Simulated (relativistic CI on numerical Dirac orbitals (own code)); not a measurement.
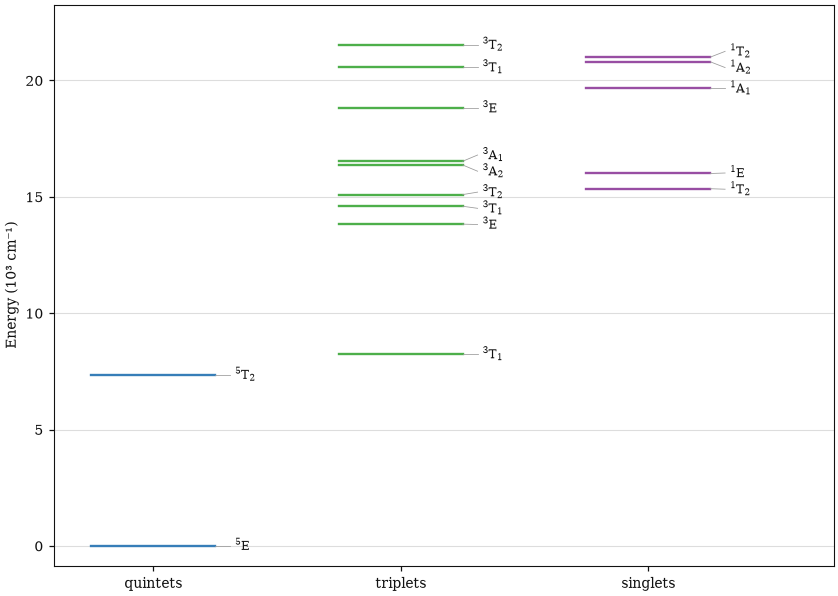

Terms of d⁴ with B = 650 and C = 2,670 cm⁻¹ in a field of Oh symmetry with 10Dq = 7,350 cm⁻¹. Parametric ligand-field model of a d shell (Racah B and C, crystal field, no spin-orbit coupling), computed by exact diagonalisation.

**What absorption bands follow from this ladder?**

The ground term is ⁵E, high spin, with 1.0 electrons in the e pair. Lowest spin-allowed bands: ⁵T₂ at 7,350 cm⁻¹. Lowest spin-forbidden terms: ³T₁ at 8,240 cm⁻¹ and ³E at 13,800 cm⁻¹.
